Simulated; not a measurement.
Wannier-function calculation, with input and output: LuAlAs2

- system: LuAlAs2 (P4/mmm, 4 atoms in the cell)
- method: maximally localised Wannier functions of PBE bands, plane waves, PAW, no spin polarisation

The structure was built on a prototype by a generator; it need not be a known phase. The geometry comes from this level: r2SCAN. It belongs to a series of runs on one base structure; here: anion s p.

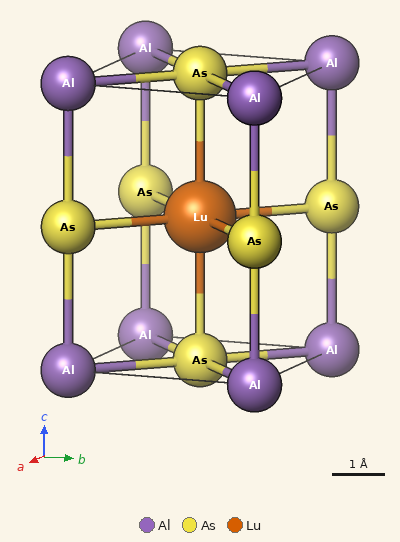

Figure 1. The structure (ball-and-stick view of the cell of the calculation, seen slightly off an axis). An atom can appear more than once, as a periodic image.

## The input
```yaml
crystal:
  lattice:
    - [3.8827437413, 0.0, 0.0]
    - [0.0, 3.8827437413, 0.0]
    - [0.0, 0.0, 5.6197689247]
  atoms:
    - { symbol: Al, position: [0.0, 0.0, 0.0] }
    - { symbol: As, position: [0.0, 0.0, 0.5] }
    - { symbol: Lu, position: [0.5, 0.5, 0.5] }
    - { symbol: As, position: [0.5, 0.5, 0.0] }
kpoints:
  mp_grid: { grid: [6, 6, 4] }
  band_path:
    path:
      - [[0.0, 0.0, 0.0], [1.827131311977e-51, 0.5, 0.0], [0.5, 0.5, 0.0], [0.0, 0.0, 0.0], [0.0, 0.0, 0.5], [1.827131311977e-51, 0.5, 0.5], [0.5, 0.5, 0.5], [0.0, 0.0, 0.5]]
      - [[1.827131311977e-51, 0.5, 0.0], [1.827131311977e-51, 0.5, 0.5]]
      - [[0.5, 0.5, 0.0], [0.5, 0.5, 0.5]]
    npoints: 10
hamiltonian:
  xc: pbe
scf:
  occupations: { method: fermi_dirac, width: 0.02 }
  n_extra_bands: 6
output:
  forces: false
  stress: false
  eigenvalues: true
  wannier:
    kmesh: [6, 6, 4]
    projections: [{ species: As, l: s, shell: 4 }, { species: As, l: p, shell: 4 }]
    minimise: true
    write_hr: true
    conv_tol: 1.0e-08
    max_iter: 3000
```

## File wannier.win
```
! dft wannier90 interface
! projections by site (counted from 0) and shell: 1 4S, 3 4S, 1 4P, 3 4P
! states of the run's bands (counted from 1): 15-16, combinations of 17-31
! their least projectability: 0.7527
num_bands = 8
num_wann  = 8
num_iter  = 2000
conv_tol = 1e-8
conv_window = 5
guiding_centres = true
write_hr = true

begin unit_cell_cart
Ang
             3.8827437413                      0.0                      0.0
                      0.0             3.8827437413                      0.0
                      0.0                      0.0             5.6197689247
end unit_cell_cart

begin atoms_frac
Al                       0.0                      0.0                      0.0
As                       0.0                      0.0                      0.5
Lu                       0.5                      0.5                      0.5
As                       0.5                      0.5                      0.0
end atoms_frac

mp_grid = 6 6 4
```

Machine: 4 threads of Arm Neoverse V2, 24 GiB of memory available, shared host.

Launch command:
```bash
dft run input.yaml --threads 4 --pin off --max-ram 3686MiB --backend cpu --events-out ev --progress --plain --runs-dir out
```

## Log
```
Lu: projections on atomic orbitals take those of the free atom [Kr 4d10] 4f14 5s2 5p6 5d1 6s2, of charge +0.00 (hamiltonian.pseudopotentials.projection_atoms); the dataset's partial waves leave at most 5.1e-5 of an orbital's norm unspanned inside its sphere
scf.n_extra_bands = 6 over 29 filled bands (N_el = 58.0): the run solves 35 bands
Engine: dft, aarch64-unknown-linux-gnu
Pseudopotentials: kind: paw
Pseudopotential: Al, paw, valence charge 3, recommended cutoff 420 eV (normal), Al.paw
Pseudopotential: As, paw, valence charge 15, recommended cutoff 420 eV (normal), As.paw
Pseudopotential: Lu, paw, valence charge 25, recommended cutoff 420 eV (normal), Lu.paw
Functional definition: PBE
  parameter kappa = 0.804
  parameter beta = 0.06672455060314922
  exchange = pbe_x(kappa = kappa, mu = beta*pi^2/3)
  correlation = pbe_c(beta = beta)
Crystal: 4 atoms, lattice volume = 84.722 Å³
Basis set: ecut = 420 eV, 1675 PW (Γ)
Bands: 35, of which v1, the nominal top of the filled ones, is band 29 counted from 1 (28 counted from 0)
Symmetry: 16 space group operations
Space group: P4/mmm (ITA 123), of the structure as read, at distance tolerance 4.4e-5 Å
k-points: 30 of 144
Non-local potential: Al, projectors of the file, l = 0: 2, l = 1: 2, l = 2: 1
Non-local potential: As, projectors of the file, l = 0: 2, l = 1: 2, l = 2: 3, l = 3: 1
Non-local potential: Lu, projectors of the file, l = 0: 3, l = 1: 2, l = 2: 2, l = 3: 3
PAW form: soft (Blöchl's): semilocal exchange-correlation on the pseudo side does not see the compensation charge
PAW one-centre angular grid: Al, 110 points (default); XC on 64 Gauss nodes
PAW one-centre angular grid: As, 590 points (default); XC on 64 Gauss nodes
PAW one-centre angular grid: Lu, 590 points (default); XC on 64 Gauss nodes
Initial density: superposition of atomic densities (neutral atoms: chi_scale 0, normalization atom), corrected by the library's trained network
Initial wavefunctions: pseudopotential atomic-orbital guess
Functional: x = pbe(κ = 0.804, μ = 0.2195149727645171), c = pbe(β = 0.06672455060314922)
SCF iter   1: F=—  HF=-24984.956979 eV  |F-HF|=—  |Δ(HF+E_count)|=         —  Δρ=2.01e-3  dr2=3.96e-3  ethr=1.77e-3  ⟨swp⟩=6.5  Hψ=4785  notcnv=0  defer=1
preconditioner: auto → Resta (q_TF=auto, 2.561 Å⁻¹)  ε∞=8.7  [insulator: Δε(μ)=0.064 eV  Ē_g=7.947 eV  σ=0.020 eV  W_gap=0.64  n_scr=28 (ndim 8)  ℏωp=22.1 eV  f_vac=0.000  D(μ)=1.14/eV (n_scr^D=2)  ε∞_Penn≈8.7]
SCF iter   2: F=—  HF=-24984.954915 eV  |F-HF|=—  |Δ(HF+E_count)|=   2.06e-3  Δρ=1.10e-3  dr2=1.05e-3  ethr=6.83e-6  ⟨swp⟩=3.0  Hψ=2787  notcnv=0  defer=34
SCF iter   3: F=—  HF=-24984.955036 eV  |F-HF|=—  |Δ(HF+E_count)|=   1.21e-4  Δρ=4.67e-4  dr2=1.58e-4  ethr=1.81e-6  ⟨swp⟩=3.0  Hψ=2132  notcnv=0  defer=34
SCF iter   4: F=—  HF=-24984.954869 eV  |F-HF|=—  |Δ(HF+E_count)|=   1.67e-4  Δρ=1.97e-4  dr2=2.41e-5  ethr=2.73e-7  ⟨swp⟩=3.0  Hψ=2507  notcnv=0  defer=34
SCF iter   5: F=—  HF=-24984.954870 eV  |F-HF|=—  |Δ(HF+E_count)|=   1.30e-6  Δρ=7.83e-5  dr2=4.65e-6  ethr=4.15e-8  ⟨swp⟩=2.8  Hψ=1793  notcnv=0  defer=34
SCF iter   6: F=—  HF=-24984.954871 eV  |F-HF|=—  |Δ(HF+E_count)|=   2.44e-7  Δρ=1.77e-5  dr2=3.11e-7  ethr=8.02e-9  ⟨swp⟩=2.0  Hψ=1730  notcnv=0  defer=34
SCF iter   7: F=-24984.954870 eV  HF=-24984.954871 eV  |F-HF|=1.35e-8  |Δ(HF+E_count)|=   1.15e-8  Δρ=7.70e-6  dr2=5.86e-8  ethr=1.72e-10  ⟨swp⟩=9.2  Hψ=4635  notcnv=0
SCF 1 converged in 7 iterations: F = -24984.954870 eV  dr2 = 5.86e-8
  greatest PAW one-centre occupation: 0.999 electrons in one spin orbital (limit 2), on the As atom at site 3 (counted from 0), in its partial waves of l = 2
```

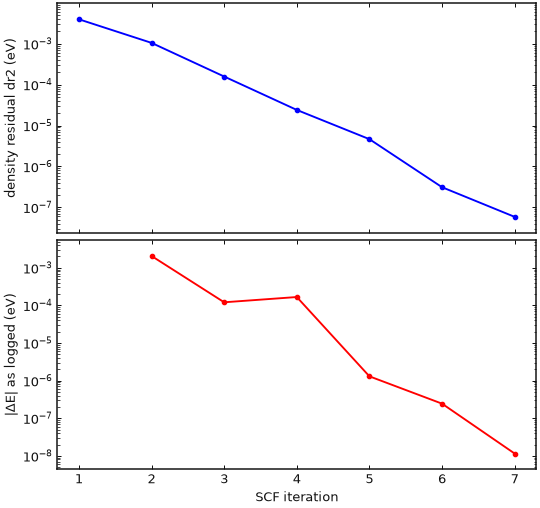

Figure 2. Convergence of the self-consistent field: density residual dr2 and size of the energy change against the SCF iteration. The residual falls at every step.

```
NSCF: frozen V_eff on 93 k-points
NSCF: frozen V_eff on 34 k-points
the Wannier pass solved 34 of the 144 points of its mesh, and has the states at the others by symmetry: states obtained by the crystal's operations at points that were solved too leave a residual of 3.31e-13 eV (read by the count's bands and the next), within 6.67e-6 eV
NSCF: frozen V_eff on 34 k-points
the Wannier pass solved 34 of the 144 points of its mesh, and has the states at the others by symmetry: states obtained by the crystal's operations at points that were solved too leave a residual of 2.76e-13 eV (read by the count's bands and the next), within 6.67e-6 eV
SCF converged after 7 iterations
Free energy (F): -24984.954870 eV
Harris-Foulkes:  -24984.954871 eV  (|F-HF|=1.35e-8)
Internal energy: -24984.952872 eV  (E = F + TS)
E sigma→0 (E₀):  -24984.953871 eV
Entropy (-TS):   -0.001999 eV (-0.500 meV/atom)
Fermi energy:    11.132927 eV
--- Per-component energies (eV) ---
  E_band       = -452.639929
  E_kinetic    = 650.980951
  E_local      = -11370.703864  (includes V_loc(G=0)·N_el)
  E_nonlocal   = -756.416394
  E_hartree    = 5329.296426
  E_xc         = -418.487535
  E_vxc        = -448.759322  (∫ρ·V_xc dr)
  E_paw        = -11511.184283  (= ΣΔE_a)
  E_vpaw       = 813.650162  (= ΣTr[D̂ρ^β])
  E_aug_tail   = 0.000044  (compensation charges beyond the density's cutoff)
  E_ewald      = -6908.438216
  E_smearing   = -0.001999  (= −TS)
  E_closure    = -0.000000  (closes the sum)
  Σ components = -24984.954870   (vs F -24984.954870, Δ=0.00e0)
--- Band table (eV; the first three rows and the last of 30) ---
  k-point 0: bands = ["-44.6182", "-23.5364", "-23.5305", "-23.4715", "-23.4715", "-23.4674", "-23.4615", "-23.4340", "-23.4340", "-23.4080", "-23.3879", "-15.3731", "-15.3163", "-15.3163", "-0.8679", "0.9860", "6.5525", "6.5525", "6.5570", "6.5996", "6.6108", "6.6108", "6.6155", "6.8353", "9.5709", "9.5709", "10.1044", "11.2672", "11.8982", "11.8982", "11.9338", "13.9724", "13.9724", "14.3289", "14.8682"]
  k-point 1: bands = ["-44.6182", "-23.5364", "-23.5305", "-23.4716", "-23.4716", "-23.4684", "-23.4614", "-23.4340", "-23.4340", "-23.4080", "-23.3879", "-15.3733", "-15.3161", "-15.3161", "-0.6203", "0.6913", "6.5323", "6.5526", "6.5526", "6.5992", "6.6152", "6.6152", "6.6154", "7.0351", "9.5956", "9.5956", "9.6745", "11.3459", "11.4737", "11.4737", "11.5903", "14.3455", "14.8072", "14.8072", "15.2963"]
  k-point 2: bands = ["-44.6182", "-23.5364", "-23.5305", "-23.4716", "-23.4716", "-23.4693", "-23.4614", "-23.4340", "-23.4340", "-23.4080", "-23.3879", "-15.3734", "-15.3159", "-15.3159", "-0.0038", "0.0245", "6.5168", "6.5528", "6.5528", "6.5988", "6.6153", "6.6196", "6.6196", "7.9592", "7.9951", "9.6240", "9.6240", "11.1739", "11.1739", "11.4330", "13.0055", "14.3623", "14.5472", "14.9184", "15.6555"]
  k-point 29: bands = ["-44.6141", "-23.5376", "-23.5275", "-23.4720", "-23.4720", "-23.4682", "-23.4607", "-23.4345", "-23.4345", "-23.4074", "-23.3844", "-15.4018", "-15.4018", "-15.3557", "0.9286", "1.6403", "6.3773", "6.5799", "6.5799", "6.6159", "6.6159", "6.6206", "6.6348", "6.9178", "6.9178", "6.9556", "8.6557", "8.8237", "8.8237", "13.2865", "14.1415", "14.1415", "14.5366", "15.0299", "16.7625"]
Wannier search: line search 1 of at most 3000: gauge-dependent spread (as the search counts it) 5.9478204 Å², largest recent change 5.9e-1 Å² and fall left 1.6e-3 Å² against conv_tol 1.0e-8 Å², 0 stops escaped
```

## File wannier.spreads.toml
```
omega_i_ang2 = 22.558510059050548
omega_d_ang2 = 0.0026131426377394716
omega_od_ang2 = 3.5883437341812896
omega_total_ang2 = 26.149466935869576
least_projectability = 0.7527205905217302
b_vectors_match_mmn = true
n_iter = 90
converged = true
rejected_fitted_steps = 1

[[wannier]]
r = [2.1677856321152023, 1.7149504708647414, 0.5368674719988765]
spread = 2.966679698841509

[[wannier]]
r = [-0.13728437510236208, -0.5821741865896977, 2.9624192946261023]
spread = 2.9692555214548744

[[wannier]]
r = [0.5820095971337631, 0.1378634455574877, 2.962567353528983]
spread = 2.969263968730015

[[wannier]]
r = [-0.4097219175484941, 0.40921118572532533, 3.0319010198475613]
spread = 2.990047236188671

[[wannier]]
r = [2.1971328652409383, 1.6856293603659114, -0.5110093907188454]
spread = 3.000878678958011

[[wannier]]
r = [1.3546069118641746, 1.8549577882552815, -0.011754848738307207]
spread = 3.6460470753522563

[[wannier]]
r = [2.0277753154063642, 2.528136307886642, -0.011738295587865832]
spread = 3.6460595821091637

[[wannier]]
r = [-0.027536455817853897, 0.027608062598645185, 2.2507289343722094]
spread = 3.9612351742351164

[[curvature_check]]
after_line_search = 10
omega_tilde_before_ang2 = 5.942275638263653
krylov_steps = 41
lowest_ritz_value_ang2 = -3.3632300954436025
residual_ang2 = 5.377563645029314e-18
settled = true
first_negative_step = 3
curvature_along_ang2 = -3.1920986042041477
angle_rad = 1.2227273631980191
omega_tilde_after_ang2 = 4.006214095593508
outcome = "escaped"

[[curvature_check]]
after_line_search = 90
omega_tilde_before_ang2 = 3.590956876819029
krylov_steps = 41
lowest_ritz_value_ang2 = 0.0008420794907859365
residual_ang2 = 5.481615877505354e-12
settled = true
outcome = "no-negative-curvature"
```

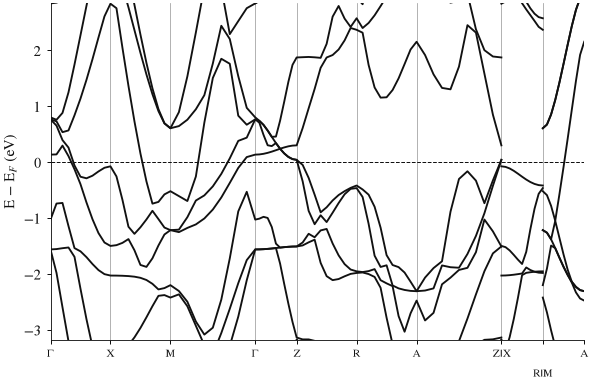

Figure 3. Band structure along Γ–X–M–Γ–Z–R–A–Z|X–R|M–A, with energies from the Fermi level. Bands cross the Fermi level: a metal at this level of theory.

## Results in brief

- outcome: converged
- space group (tolerance 0.01 Å): P4/mmm (123)
- electrons treated: 58
- free energy: −24984.9549 eV
- total spread of the Wannier functions: 26.149 Å²
- Fermi energy: 11.133 eV
- band gap: none (metallic)
- wall time: 7.8 s (CPU time 29 s)
- peak memory: 0.49 GiB
